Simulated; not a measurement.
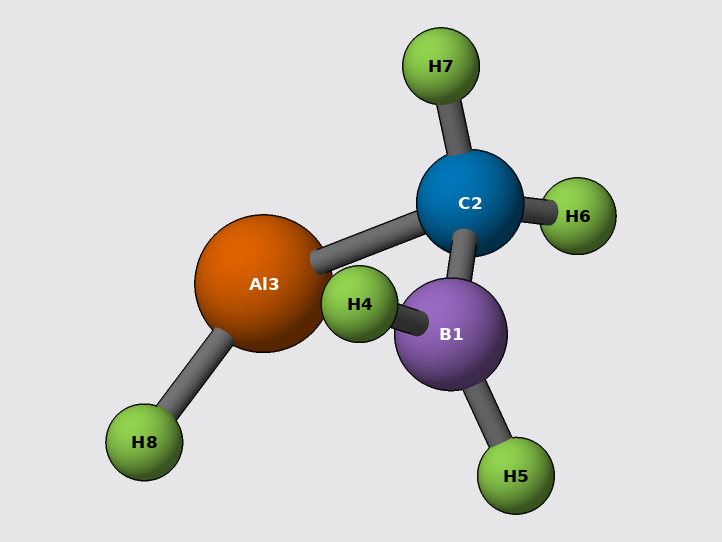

The questions are on Mulliken charges. State: neutral, doublet. The geometry was computed by an optimisation with PBE0-D4/def2-TZVP. No frequency run is at hand to confirm it as a minimum. Level of theory: UKS PBE0-D4/def2-TZVP.

List the Mulliken charges.

| atom | value (e) |
| --- | --- |
| B1 | −0.12 |
| C2 | −0.38 |
| Al3 | 0.27 |
| H4 | 0.00 |
| H5 | 0.00 |
| H6 | 0.14 |
| H7 | 0.14 |
| H8 | −0.06 |

Mulliken values depend strongly on the basis set and can even reverse the polarity of a bond.

Timing: a run of the PBE0-D4/def2-TZVP relaxation behind this (8 atoms in its input) took 58 s of wall time on 2 threads of Arm Neoverse N1. The host was shared, so the time is rough. The program was a development build.
